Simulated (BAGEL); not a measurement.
# HF/3-21G (density fitting with cc-pvqz-jkfit) run of C6H12 (2,3-dimethyl-2-butene)

Aim: the energy change on altering one bond length of C6H12 (2,3-dimethyl-2-butene) at HF/3-21G (density fitting with cc-pvqz-jkfit), from 2 runs. 

The calculation is run with BAGEL 1.2.2.

## 1. The system as given

C6H12: 18 atoms, total charge 0, spin state singlet. As SMILES, `CC(C)=C(C)C`. The coordinates come from a PBE0-D4/def2-TZVP relaxation.

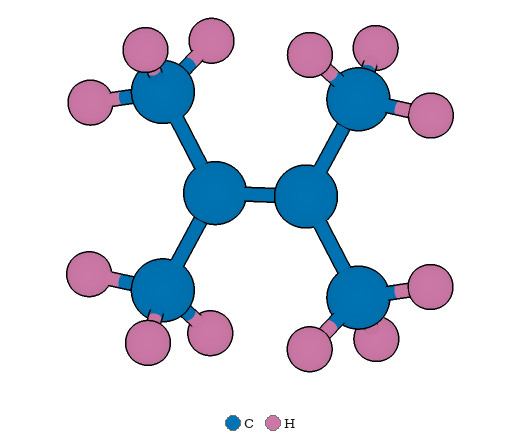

Viewed from a chosen angle; carbon blue, hydrogen pink.

## 2. A single-point energy at HF/3-21G (density fitting with cc-pvqz-jkfit)

Input file input.json:

```json
{ "bagel": [

{
  "title": "molecule",
  "basis": "3-21g",
  "df_basis": "cc-pvqz-jkfit",
  "angstrom": "true",
  "geometry": [
    { "atom": "C", "xyz": [       0.487660,      -1.567870,       1.020280 ] },
    { "atom": "C", "xyz": [       0.480240,      -0.466260,      -0.001000 ] },
    { "atom": "C", "xyz": [       1.583410,      -0.434410,      -1.020120 ] },
    { "atom": "C", "xyz": [      -0.482540,       0.463850,      -0.001450 ] },
    { "atom": "C", "xyz": [      -0.488370,       1.566930,      -1.021150 ] },
    { "atom": "C", "xyz": [      -1.583320,       0.434710,       1.020320 ] },
    { "atom": "H", "xyz": [       1.326050,      -2.249130,       0.870940 ] },
    { "atom": "H", "xyz": [      -0.431750,      -2.162240,       0.983540 ] },
    { "atom": "H", "xyz": [       0.559590,      -1.174900,       2.040520 ] },
    { "atom": "H", "xyz": [       2.145450,       0.505040,      -0.981280 ] },
    { "atom": "H", "xyz": [       1.195130,      -0.518830,      -2.041200 ] },
    { "atom": "H", "xyz": [       2.293050,      -1.248830,      -0.870300 ] },
    { "atom": "H", "xyz": [       0.416250,       2.181970,      -0.959170 ] },
    { "atom": "H", "xyz": [      -0.524470,       1.174800,      -2.043370 ] },
    { "atom": "H", "xyz": [      -1.345130,       2.229250,      -0.892270 ] },
    { "atom": "H", "xyz": [      -2.296830,       1.244900,       0.866020 ] },
    { "atom": "H", "xyz": [      -1.193210,       0.528510,       2.039920 ] },
    { "atom": "H", "xyz": [      -2.141230,      -0.507460,       0.989760 ] }
  ]
},

{
  "title": "hf"
},

{
  "title": "print",
  "file": "orbitals.molden",
  "orbitals": "true"
}

]}
```

Started as:

```
$ BAGEL_NUM_THREADS=1 BAGEL input.json > input.out
```

Output:

```text
* using 1 threads per process

  ===============================================================
  ===============================================================

  *** Geometry ***

  { "atom" : "C", "xyz" : [      0.921544,     -2.962845,      1.928050 ] },
  { "atom" : "C", "xyz" : [      0.907522,     -0.881104,     -0.001890 ] },
  { "atom" : "C", "xyz" : [      2.992211,     -0.820916,     -1.927747 ] },
  { "atom" : "C", "xyz" : [     -0.911868,      0.876549,     -0.002740 ] },
  { "atom" : "C", "xyz" : [     -0.922886,      2.961069,     -1.929694 ] },
  { "atom" : "C", "xyz" : [     -2.992041,      0.821483,      1.928125 ] },
  { "atom" : "H", "xyz" : [      2.505871,     -4.250240,      1.645838 ] },
  { "atom" : "H", "xyz" : [     -0.815889,     -4.086041,      1.858621 ] },
  { "atom" : "H", "xyz" : [      1.057472,     -2.220239,      3.856024 ] },
  { "atom" : "H", "xyz" : [      4.054313,      0.954387,     -1.854350 ] },
  { "atom" : "H", "xyz" : [      2.258468,     -0.980447,     -3.857309 ] },
  { "atom" : "H", "xyz" : [      4.333236,     -2.359947,     -1.644629 ] },
  { "atom" : "H", "xyz" : [      0.786598,      4.123326,     -1.812569 ] },
  { "atom" : "H", "xyz" : [     -0.991105,      2.220050,     -3.861410 ] },
  { "atom" : "H", "xyz" : [     -2.541927,      4.212672,     -1.686146 ] },
  { "atom" : "H", "xyz" : [     -4.340380,      2.352520,      1.636541 ] },
  { "atom" : "H", "xyz" : [     -2.254840,      0.998739,      3.854890 ] },
  { "atom" : "H", "xyz" : [     -4.046338,     -0.958960,      1.870375 ] },

  Number of auxiliary basis functions:     1248

  Since a DF basis is specified, we compute 2- and 3-index integrals:
    o Being stored without compression. Storage requirement is 0.061 GB

  Number of basis functions:       78
  Number of electrons      :       48

    * METHOD: MOLECULE                             2.41

  *** RHF ***

  === Nuclear Repulsion ===
   243.4547463311

      * DIIS with orbital gradients will be used.

  === RHF iteration (3-21g) ===
      0       -232.75688466          0.01500357           0.28
      1       -232.86545619          0.00376165           0.28
      2       -232.87523705          0.00133481           0.28
      3       -232.87626999          0.00010697           0.28
      4       -232.87628347          0.00003706           0.29
      5       -232.87628475          0.00000704           0.28
      6       -232.87628479          0.00000139           0.28
      7       -232.87628479          0.00000009           0.28
      8       -232.87628479          0.00000002           0.27
      9       -232.87628479          0.00000001           0.27
     10       -232.87628479          0.00000000           0.28
    * SCF iteration converged.

    * Permanent dipole moment:
           (   -0.001415,    -0.001394,    -0.001519) a.u.

    * METHOD: HF                                   3.63

    * METHOD: PRINT                                0.02

  ===============================================================
```

Run time: 6.3 s. Hardware: 1 thread of Arm Neoverse V1, shared host; peak memory 0.26 GiB.

## 3. The distorted shape

Input file calc.json:

```json
{ "bagel" : [

{
  "title" : "molecule",
  "basis" : "3-21g",
  "df_basis" : "cc-pvqz-jkfit",
  "angstrom" : true,
  "geometry" : [
    { "atom" : "C", "xyz" : [    0.351967,   -1.660126,    1.010983 ] },
    { "atom" : "C", "xyz" : [    0.344547,   -0.558516,   -0.010297 ] },
    { "atom" : "C", "xyz" : [    1.447717,   -0.526666,   -1.029417 ] },
    { "atom" : "C", "xyz" : [   -0.618233,    0.371594,   -0.010747 ] },
    { "atom" : "C", "xyz" : [   -0.624063,    1.474674,   -1.030447 ] },
    { "atom" : "C", "xyz" : [   -1.719013,    0.342454,    1.011023 ] },
    { "atom" : "H", "xyz" : [    1.190357,   -2.341386,    0.861643 ] },
    { "atom" : "H", "xyz" : [   -0.567443,   -2.254496,    0.974243 ] },
    { "atom" : "H", "xyz" : [    0.423897,   -1.267156,    2.031223 ] },
    { "atom" : "H", "xyz" : [    2.009757,    0.412784,   -0.990577 ] },
    { "atom" : "H", "xyz" : [    1.059437,   -0.611086,   -2.050497 ] },
    { "atom" : "H", "xyz" : [    2.157357,   -1.341086,   -0.879597 ] },
    { "atom" : "H", "xyz" : [    0.416250,    2.181970,   -0.959170 ] },
    { "atom" : "H", "xyz" : [   -0.660163,    1.082544,   -2.052667 ] },
    { "atom" : "H", "xyz" : [   -1.480823,    2.136994,   -0.901567 ] },
    { "atom" : "H", "xyz" : [   -2.432523,    1.152644,    0.856723 ] },
    { "atom" : "H", "xyz" : [   -1.328903,    0.436254,    2.030623 ] },
    { "atom" : "H", "xyz" : [   -2.276923,   -0.599716,    0.980463 ] }
  ]
},
{
  "title" : "hf"
},
{
  "title" : "print",
  "file" : "orbitals.molden",
  "orbitals" : true
}

]}
```

Started as:

```
$ BAGEL_NUM_THREADS=1 BAGEL calc.json > calc.out
```

Output:

```text
* using 1 threads per process

  ===============================================================
  ===============================================================

  *** Geometry ***

  { "atom" : "C", "xyz" : [      0.665121,     -3.137183,      1.910481 ] },
  { "atom" : "C", "xyz" : [      0.651099,     -1.055442,     -0.019459 ] },
  { "atom" : "C", "xyz" : [      2.735789,     -0.995254,     -1.945316 ] },
  { "atom" : "C", "xyz" : [     -1.168291,      0.702211,     -0.020309 ] },
  { "atom" : "C", "xyz" : [     -1.179308,      2.786730,     -1.947263 ] },
  { "atom" : "C", "xyz" : [     -3.248464,      0.647144,      1.910557 ] },
  { "atom" : "H", "xyz" : [      2.249449,     -4.424578,      1.628269 ] },
  { "atom" : "H", "xyz" : [     -1.072312,     -4.260380,      1.841052 ] },
  { "atom" : "H", "xyz" : [      0.801049,     -2.394578,      3.838455 ] },
  { "atom" : "H", "xyz" : [      3.797890,      0.780049,     -1.871919 ] },
  { "atom" : "H", "xyz" : [      2.002046,     -1.154785,     -3.874878 ] },
  { "atom" : "H", "xyz" : [      4.076814,     -2.534285,     -1.662197 ] },
  { "atom" : "H", "xyz" : [      0.786598,      4.123326,     -1.812569 ] },
  { "atom" : "H", "xyz" : [     -1.247527,      2.045712,     -3.878978 ] },
  { "atom" : "H", "xyz" : [     -2.798350,      4.038333,     -1.703715 ] },
  { "atom" : "H", "xyz" : [     -4.596802,      2.178181,      1.618972 ] },
  { "atom" : "H", "xyz" : [     -2.511263,      0.824401,      3.837321 ] },
  { "atom" : "H", "xyz" : [     -4.302761,     -1.133299,      1.852807 ] },

  Number of auxiliary basis functions:     1248

  Since a DF basis is specified, we compute 2- and 3-index integrals:
    o Being stored without compression. Storage requirement is 0.061 GB

  Number of basis functions:       78
  Number of electrons      :       48

    * METHOD: MOLECULE                             2.51

  *** RHF ***

  === Nuclear Repulsion ===
   242.8381075898

      * DIIS with orbital gradients will be used.

  === RHF iteration (3-21g) ===
      0       -232.74358720          0.01490765           0.28
      1       -232.85124873          0.00379290           0.27
      2       -232.86120405          0.00137130           0.29
      3       -232.86229172          0.00011224           0.29
      4       -232.86230610          0.00003947           0.29
      5       -232.86230758          0.00000790           0.31
      6       -232.86230764          0.00000204           0.50
      7       -232.86230765          0.00000087           0.54
      8       -232.86230765          0.00000034           0.28
      9       -232.86230765          0.00000013           0.28
     10       -232.86230765          0.00000003           0.28
     11       -232.86230765          0.00000001           0.28
    * SCF iteration converged.

    * Permanent dipole moment:
           (    0.036927,     0.050014,    -0.008694) a.u.

    * METHOD: HF                                   4.43

    * METHOD: PRINT                                0.02

  ===============================================================
```

Run time: 7.2 s. Hardware: 1 thread of Arm Neoverse V1, shared host; peak memory 0.26 GiB.

## 4. Results

At HF/3-21G (density fitting with cc-pvqz-jkfit):

| quantity | value |
| --- | --- |
| first shape: total energy | -232.87628 Eh |
| first shape: dipole moment | 0.01 D |
| first shape: HOMO energy | -8.45 eV |
| first shape: LUMO energy | 5.05 eV |
| first shape: HOMO–LUMO gap | 13.49 eV |
| distorted shape: total energy | -232.86231 Eh |
| distorted shape: dipole moment | 0.16 D |
| distorted shape: HOMO energy | -8.44 eV |
| distorted shape: LUMO energy | 4.91 eV |
| distorted shape: HOMO–LUMO gap | 13.35 eV |
| energy change with the C5–H13 bond stretched from 1.096 to 1.260 Å | 0.380 eV |

What this shows: With the C5–H13 bond stretched from 1.096 to 1.260 Å the energy rises by 0.38 eV (36.7 kJ/mol). The first shape isn't relaxed at this level, so the change isn't measured from a minimum.
